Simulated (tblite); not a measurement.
C4H10ClFSi: geometry relaxation (part 1 of 2)

System: C4H10ClFSi.
Method: GFN2-xTB geometry optimisation, gas phase (tblite 0.8.0).

It belongs to a series of runs on one base structure; here: constitutional isomer.

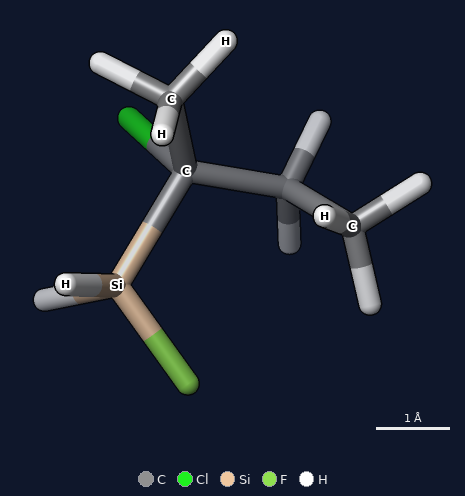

*The structure as given in the input (stick view, seen at a tilt).*

Bond lengths as drawn: C–C 1.48 to 1.50 Å, C–Cl 1.80 Å, C–H 1.11 to 1.13 Å, C–Si 1.88 Å, F–Si 1.68 Å and H–Si 1.46 to 1.48 Å.

The input:
```
{"job": {"kind": "relax", "xc": "GFN2-xTB", "basis": "xTB"}, "charge": 0, "multiplicity": 1}
C      1.497100    -1.005900     0.834200
C      0.691400    -0.722600    -0.403500
C     -0.343200     0.325400    -0.251100
C      0.146400     1.686200     0.123800
Cl    -1.058200     0.519600    -1.890300
Si    -1.789300    -0.221000     0.813900
F     -1.528100    -1.712200     1.535200
H      1.462300    -0.201100     1.612300
H      1.207800    -2.010200     1.240200
H      2.563800    -1.051700     0.516000
H      1.372900    -0.485500    -1.242000
H      0.200800    -1.703500    -0.683800
H     -0.538400     2.432600    -0.342600
H      0.059900     1.887000     1.212600
H      1.159500     1.922600    -0.257600
H     -2.998300    -0.412900    -0.017000
H     -2.113500     0.765100     1.839300
```

The first line tells a small driver script what to run in tblite; the rest is the geometry in Å.

Run on 1 CPU thread, shared host.

Command:
```bash
OMP_NUM_THREADS=1 python <driver script> task.json out
```

What the program printed:
```
step      E/eV     max force
  0    -672.83188    2.057
  1    -673.05647    0.928
  2    -673.11893    0.503
  3    -673.14906    0.510
  4    -673.19325    0.481
  5    -673.21195    0.345
  6    -673.22427    0.234
  7    -673.23191    0.218
  8    -673.23899    0.213
  9    -673.24528    0.182
 10    -673.25096    0.177
 11    -673.25503    0.184
 12    -673.25856    0.177
 13    -673.26303    0.207
 14    -673.26899    0.278
 15    -673.27541    0.237
 16    -673.28042    0.167
 17    -673.28364    0.145
 18    -673.28637    0.168
 19    -673.28931    0.173
 20    -673.29235    0.141
 21    -673.29551    0.127
 22    -673.29880    0.139
 23    -673.30216    0.173
 24    -673.30534    0.133
 25    -673.30816    0.127
 26    -673.31090    0.138
 27    -673.31405    0.182
 28    -673.31728    0.141
 29    -673.32021    0.131
 30    -673.32328    0.140
 31    -673.32696    0.250
 32    -673.33164    0.294
 33    -673.33722    0.232
 34    -673.34272    0.189
 35    -673.34608    0.212
 36    -673.35096    0.281
 37    -673.35519    0.173
 38    -673.36122    0.132
 39    -673.36440    0.164
 40    -673.36724    0.156
 41    -673.36898    0.115
 42    -673.37060    0.101
 43    -673.37190    0.113
 44    -673.37338    0.129
 45    -673.37561    0.100
 46    -673.37788    0.093
 47    -673.37977    0.089
 48    -673.38160    0.109
 49    -673.38349    0.102
 50    -673.38533    0.086
 51    -673.38667    0.082
 52    -673.38751    0.065
 53    -673.38807    0.063
 54    -673.38856    0.051
 55    -673.38907    0.044
 56    -673.38979    0.061
 57    -673.39035    0.059
 58    -673.39122    0.062
 59    -673.39218    0.079
 60    -673.39348    0.079
 61    -673.39520    0.097
 62    -673.39716    0.102
 63    -673.39887    0.092
 64    -673.40041    0.100
 65    -673.40218    0.137
 66    -673.40468    0.150
 67    -673.40803    0.145
 68    -673.41168    0.099
 69    -673.41316    0.085
 70    -673.41492    0.088
 71    -673.41649    0.105
 72    -673.41805    0.124
 73    -673.41958    0.080
 74    -673.42093    0.083
 75    -673.42240    0.093
 76    -673.42477    0.108
 77    -673.42679    0.099
 78    -673.42814    0.085
 79    -673.42907    0.076
 80    -673.42989    0.069
 81    -673.43064    0.062
 82    -673.43127    0.070
 83    -673.43191    0.062
 84    -673.43269    0.067
 85    -673.43360    0.049
 86    -673.43412    0.045
 87    -673.43450    0.047
 88    -673.43490    0.046
 89    -673.43547    0.046
 90    -673.43614    0.056
 91    -673.43688    0.076
 92    -673.43770    0.091
 93    -673.43851    0.077
 94    -673.43925    0.068
 95    -673.43982    0.057
 96    -673.44040    0.054
 97    -673.44101    0.060
 98    -673.44190    0.059
 99    -673.44279    0.073
100    -673.44362    0.078
101    -673.44437    0.071
102    -673.44515    0.063
103    -673.44598    0.074
104    -673.44687    0.080
105    -673.44787    0.157
106    -673.44922    0.105
107    -673.45150    0.098
108    -673.45595    0.110
109    -673.45715    0.102
110    -673.45908    0.096
111    -673.45939    0.099
112    -673.46024    0.052
113    -673.46070    0.068
114    -673.46113    0.055
115    -673.46148    0.036
116    -673.46187    0.038
117    -673.46220    0.031
118    -673.46240    0.044
119    -673.46255    0.037
120    -673.46267    0.024
121    -673.46282    0.028
122    -673.46291    0.029
123    -673.46304    0.024
124    -673.46314    0.020
125    -673.46322    0.017
126    -673.46327    0.014
127    -673.46332    0.014
128    -673.46336    0.014
129    -673.46338    0.009
```

Trajectory as extended XYZ (Å, eV, eV/Å), 13 of the 130 frames kept, from step=0 to step=129:
```
17
Properties=species:S:1:pos:R:3:forces:R:3 step=0 energy=-672.83188
C     1.4971   -1.0059    0.8342    1.3190  -0.3300   0.9590
C     0.6914   -0.7226   -0.4035    0.3260  -1.6300  -1.0600
C    -0.3432    0.3254   -0.2511   -0.4830   0.1290  -0.2150
C     0.1464    1.6862    0.1238    0.0100   1.7350   0.2100
Cl   -1.0582    0.5196   -1.8903   -0.2290  -0.0360  -0.6470
Si   -1.7893   -0.2210    0.8139   -1.4190  -1.2870   0.7500
F    -1.5281   -1.7122    1.5352   -0.1350   1.4420  -0.6380
H     1.4623   -0.2011    1.6123   -0.2810  -0.8570  -0.6340
H     1.2078   -2.0102    1.2402    0.3630   1.1790   0.0450
H     2.5638   -1.0517    0.5160   -0.5800  -0.2140   0.5020
H     1.3729   -0.4855   -1.2420   -0.2760   0.1230   0.2270
H     0.2008   -1.7035   -0.6838    0.2850   0.9880  -0.0110
H    -0.5384    2.4326   -0.3426    0.4680  -0.3440   0.3280
H     0.0599    1.8870    1.2126    0.4800  -0.2530  -0.5950
H     1.1595    1.9226   -0.2576   -0.4740  -0.2910   0.3630
H    -2.9983   -0.4129   -0.0170    0.4090  -0.1600   0.2640
H    -2.1135    0.7651    1.8393    0.2170  -0.1930   0.1520
17
Properties=species:S:1:pos:R:3:forces:R:3 step=11 energy=-673.25503
C     1.5304   -1.0138    0.8445   -0.0300   0.0530  -0.0840
C     0.7051   -0.7421   -0.4215   -0.0880   0.0840  -0.0140
C    -0.3873    0.3291   -0.2771   -0.0640  -0.0410   0.0380
C     0.1435    1.7078    0.1122   -0.0100  -0.0920  -0.0190
Cl   -1.0667    0.4983   -1.9618    0.0060   0.0280  -0.0570
Si   -1.8952   -0.2035    0.8009    0.0540  -0.0120   0.0160
F    -1.5227   -1.5990    1.5111    0.0270  -0.0970   0.0250
H     1.4261   -0.2068    1.5633   -0.0380  -0.0280   0.0240
H     1.2388   -1.9490    1.3160   -0.1320   0.1230   0.0350
H     2.5848   -1.0969    0.5962    0.0350   0.0030  -0.0460
H     1.3607   -0.4243   -1.2389    0.0520   0.0000   0.0960
H     0.2188   -1.6658   -0.7467    0.0730   0.0150   0.0090
H    -0.5078    2.4807   -0.2914    0.0180  -0.0120   0.0190
H     0.1502    1.8275    1.1942    0.1310  -0.0520  -0.0140
H     1.1487    1.8664   -0.2726    0.0010   0.0070  -0.0260
H    -3.0581   -0.5018   -0.0129   -0.0020   0.0190   0.0360
H    -2.0763    0.7053    1.9241   -0.0300   0.0020  -0.0400
17
Properties=species:S:1:pos:R:3:forces:R:3 step=22 energy=-673.29880
C     1.4795   -0.9718    0.8618    0.0510  -0.0330  -0.0190
C     0.7112   -0.7145   -0.4390   -0.0490  -0.0200   0.0180
C    -0.4090    0.3163   -0.2966   -0.0190   0.0920  -0.1020
C     0.1639    1.6740    0.0967    0.0290   0.0250   0.0260
Cl   -1.0817    0.5226   -1.9877    0.0020  -0.0340   0.1320
Si   -1.8893   -0.2391    0.8090    0.0520  -0.0010  -0.0540
F    -1.4922   -1.6392    1.5039   -0.0130   0.0350  -0.0170
H     1.4157   -0.1307    1.5474    0.0170  -0.0310  -0.0750
H     1.1098   -1.8540    1.3775   -0.0830   0.0600  -0.0230
H     2.5280   -1.1372    0.6316    0.0570  -0.0430   0.0440
H     1.3960   -0.3469   -1.2128   -0.0160  -0.0520   0.1060
H     0.2877   -1.6536   -0.8006    0.0240   0.0010  -0.0170
H    -0.5026    2.4844   -0.1982    0.0340  -0.0980   0.0550
H     0.3101    1.7268    1.1741   -0.0390   0.0360  -0.0110
H     1.1334    1.8216   -0.3795   -0.0820   0.0910  -0.0590
H    -3.0799   -0.5288    0.0360    0.0000  -0.0290  -0.0370
H    -2.0877    0.6824    1.9161    0.0360   0.0010   0.0320
17
Properties=species:S:1:pos:R:3:forces:R:3 step=32 energy=-673.33164
C     1.4517   -0.9812    0.8728    0.0640  -0.0120   0.0790
C     0.7357   -0.7115   -0.4501    0.0270   0.0000   0.0790
C    -0.3870    0.3122   -0.2919   -0.0230   0.1730  -0.2370
C     0.1600    1.6839    0.0889    0.0270   0.1150   0.0250
Cl   -1.1155    0.5223   -1.9579    0.0890  -0.0330   0.0150
Si   -1.8674   -0.2491    0.8028    0.0250  -0.0530  -0.0010
F    -1.4831   -1.6602    1.4822   -0.0340  -0.0050   0.0300
H     1.4763   -0.0837    1.4858    0.0590  -0.0820   0.0070
H     0.9467   -1.7654    1.4307    0.0630   0.0580   0.0120
H     2.4820   -1.2844    0.6943   -0.0840  -0.0860  -0.0090
H     1.4606   -0.3341   -1.1808   -0.1300  -0.0090   0.0150
H     0.3218   -1.6480   -0.8335    0.0530   0.0760  -0.0380
H    -0.5836    2.4600   -0.0941    0.0230  -0.0920   0.0440
H     0.4256    1.7147    1.1455   -0.0610   0.0030  -0.0460
H     1.0544    1.9293   -0.4882   -0.1080  -0.0670  -0.0210
H    -3.0455   -0.5595    0.0132    0.0280   0.0390   0.0350
H    -2.0396    0.6669    1.9199   -0.0180  -0.0220   0.0110
17
Properties=species:S:1:pos:R:3:forces:R:3 step=43 energy=-673.37190
C     1.4368   -1.0036    0.9006    0.0130  -0.0080   0.0030
C     0.7662   -0.6790   -0.4335    0.0200  -0.0030   0.0660
C    -0.3783    0.3286   -0.3175    0.0580   0.0060   0.0970
C     0.1164    1.7171    0.0642    0.0100   0.0300   0.0190
Cl   -1.0499    0.4936   -1.9981   -0.0720  -0.0140  -0.0470
Si   -1.8348   -0.2660    0.7981   -0.0310   0.0150  -0.0170
F    -1.5065   -1.6876    1.4859   -0.0040  -0.0280  -0.0400
H     1.6804   -0.1053    1.4603    0.0290   0.0400  -0.0520
H     0.8005   -1.6266    1.5209    0.0040   0.0240  -0.0190
H     2.3615   -1.5453    0.7231    0.0260  -0.0370  -0.0380
H     1.5101   -0.2808   -1.1318   -0.0150  -0.0170   0.0440
H     0.3682   -1.6030   -0.8617    0.0660   0.0190   0.0000
H    -0.6971    2.4384    0.0382   -0.0430  -0.0190  -0.0330
H     0.5209    1.7115    1.0732    0.0220  -0.0200   0.0200
H     0.8918    2.0569   -0.6217    0.0090  -0.0460   0.0080
H    -3.0046   -0.5524   -0.0045   -0.0750   0.0290  -0.0100
H    -1.9884    0.6157    1.9439   -0.0170   0.0270  -0.0020
17
Properties=species:S:1:pos:R:3:forces:R:3 step=54 energy=-673.38856
C     1.4722   -1.0070    0.9061    0.0210   0.0120   0.0070
C     0.7874   -0.6708   -0.4149   -0.0190   0.0170   0.0010
C    -0.3782    0.3135   -0.2968   -0.0080  -0.0040   0.0190
C     0.0996    1.7116    0.0686   -0.0140  -0.0030   0.0090
Cl   -1.0641    0.4548   -1.9813    0.0140   0.0010  -0.0310
Si   -1.8647   -0.2621    0.7869    0.0260  -0.0050   0.0010
F    -1.5453   -1.7106    1.4177   -0.0200  -0.0220   0.0010
H     1.8156   -0.1125    1.4192    0.0120   0.0110  -0.0320
H     0.8074   -1.5517    1.5682   -0.0110   0.0160   0.0080
H     2.3381   -1.6353    0.7058   -0.0160   0.0130   0.0190
H     1.5274   -0.2383   -1.0961   -0.0190  -0.0430  -0.0210
H     0.4198   -1.5975   -0.8628    0.0150   0.0230   0.0040
H    -0.7301    2.4148    0.0473    0.0090   0.0100  -0.0200
H     0.5247    1.7218    1.0705   -0.0110  -0.0390  -0.0180
H     0.8572    2.0490   -0.6377    0.0100   0.0150   0.0250
H    -3.0634   -0.4854    0.0026    0.0040   0.0200  -0.0090
H    -2.0106    0.6177    1.9362    0.0070  -0.0210   0.0350
17
Properties=species:S:1:pos:R:3:forces:R:3 step=64 energy=-673.40041
C     1.4927   -0.9589    0.9027    0.0090   0.0020   0.0230
C     0.7908   -0.6801   -0.4222    0.0150   0.0210   0.0330
C    -0.3818    0.2973   -0.3068   -0.0100  -0.0110  -0.0020
C     0.0952    1.6906    0.0751   -0.0090  -0.0090   0.0030
Cl   -1.0704    0.4277   -1.9891    0.0250   0.0260  -0.0260
Si   -1.8682   -0.2725    0.7887    0.0040   0.0040  -0.0320
F    -1.6198   -1.7703    1.3301    0.0390  -0.0040  -0.0280
H     1.9095   -0.0477    1.3272    0.0070  -0.0500  -0.0270
H     0.8087   -1.3963    1.6212   -0.0590  -0.0060   0.0580
H     2.3067   -1.6643    0.7459   -0.0150   0.0400  -0.0270
H     1.5228   -0.2612   -1.1190   -0.0300  -0.0050  -0.0580
H     0.4317   -1.6207   -0.8474   -0.0150   0.0180   0.0620
H    -0.7202    2.4084    0.0334   -0.0440  -0.0220   0.0260
H     0.4835    1.6627    1.0893    0.0000   0.0870   0.0500
H     0.8820    2.0404   -0.5911    0.0260  -0.0640  -0.0330
H    -3.0825   -0.3750    0.0037   -0.0170   0.0040  -0.0060
H    -1.9878    0.5318    1.9978    0.0750  -0.0300  -0.0160
```

Run time: the GFN2-xTB geometry optimisation behind this (17 atoms in its input) took 1.7 s of wall time on one thread of Arm Neoverse N1, with a peak memory of 0.18 GiB. The machine was shared with other jobs, which can slow a run.
